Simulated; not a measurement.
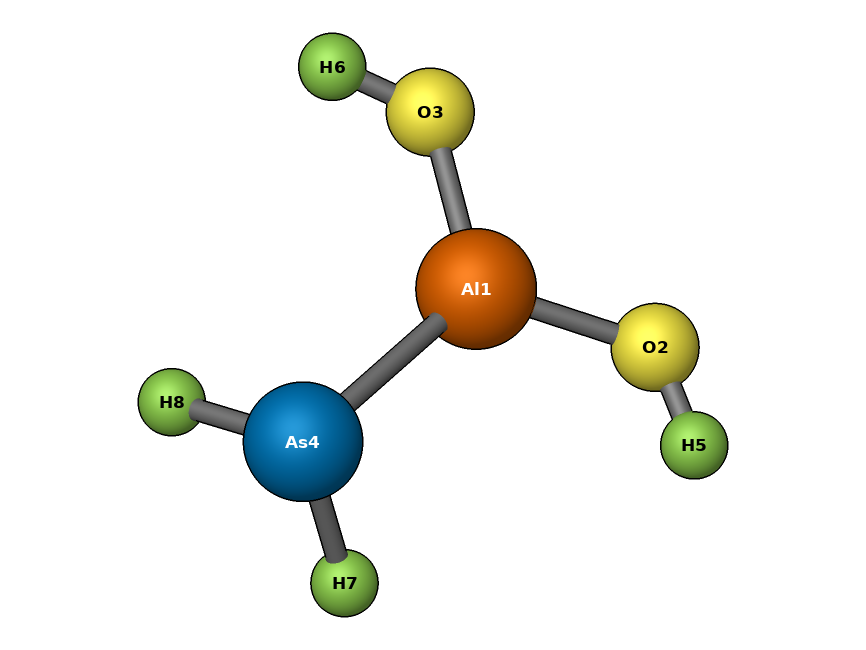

The questions are on Mulliken charges. The computed structure is the end point of a PBE0-D4/def2-TZVP optimisation. Method: RKS PBE0-D4/def2-TZVP.

### Which atom carries the highest charge (most positive or least negative)?

Al1 (0.61 e).

### And the lowest?

O2, O3 (−0.54 e).

Give the Mulliken charges atom by atom.

```json
{"atom": "Al1", "value (e)": "0.61"}
{"atom": "O2", "value (e)": "−0.54"}
{"atom": "O3", "value (e)": "−0.54"}
{"atom": "As4", "value (e)": "−0.31"}
{"atom": "H5", "value (e)": "0.31"}
{"atom": "H6", "value (e)": "0.31"}
{"atom": "H7", "value (e)": "0.08"}
{"atom": "H8", "value (e)": "0.08"}
```

Mulliken values depend strongly on the basis set and can even reverse the polarity of a bond.

Timing: the PBE0-D4/def2-TZVP vibrational analysis behind this (8 atoms in its input) took 2.1 min (wall time) on 8 threads of Intel Xeon at 2.5 GHz. The host was shared, so the time is rough. The program was a development build.
